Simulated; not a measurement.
C

C, 64 atoms, a = 9.84 Å, b = 9.84 Å, c = 19.35 Å, α = 90.00°, β = 90.00°, γ = 60.00°.

Method: DFT r2SCAN, scalar-relativistic, plane waves, PAW.

In a PAW calculation such maps are meaningful between the atoms, not at the nuclei.

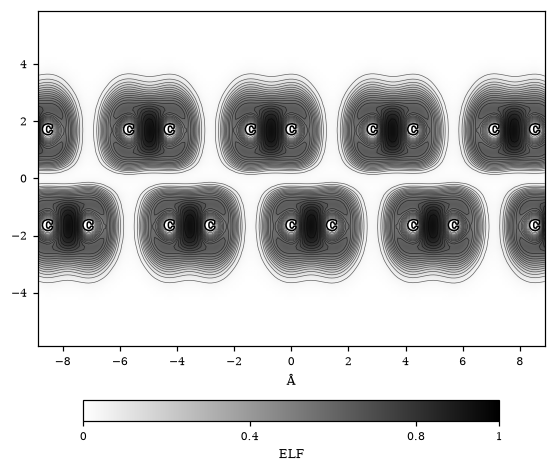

Figure 1. Electron localisation function on the (11̄0) plane of the calculation cell, a cut from vacuum to vacuum.

Q: Describe what can be read from this map.

A: The plane passes through C nuclei.
C–C (1.42 Å): the ELF peaks at about 0.95 between the atoms; localised, covalent bonding.

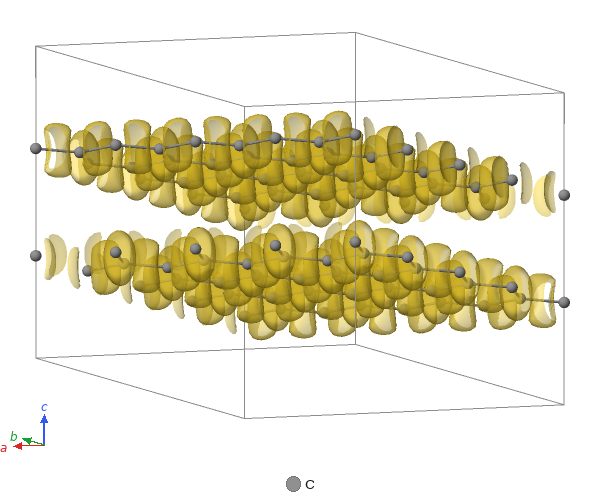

Figure 2. Isosurface of the ELF at 0.7 (yellow), seen at an oblique angle. Only the valence region is drawn (cores and ρ < 0.01 e/Å³ removed). Sticks mark near contacts.

Q: Where are the electrons localised?

A: At this value the surface marks out 96 regions between bonded C–C atoms (shared pairs), counted in one cell of 64 atoms. Counts are for one cell; the picture repeats the cell along the surface.

Cost: the r2SCAN single point behind this (64 atoms in its input) took 16 min (wall time) on 8 threads of Arm Neoverse V1, with a peak memory of 15 GiB. The host was shared with other jobs. The program was a development build.
